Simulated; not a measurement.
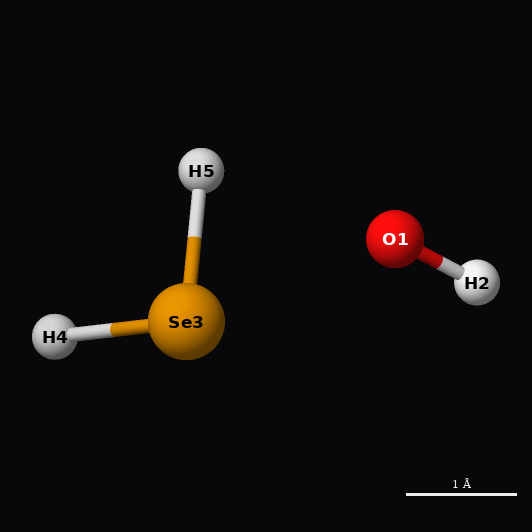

The picture comes from a calculation with the program.

Numbered structure. Charge −1, singlet. Geometry: a pair of rigid molecules at a changed separation.

What are the angles H4–Se3–H5?

```tsv
angle	degrees
H4–Se3–H5	86.9
```

The PBE-D4/def2-TZVPPD run behind this (5 atoms in its input) took 2.1 s on 2 threads of Arm Neoverse V1. The host was shared, and the program was a development build.
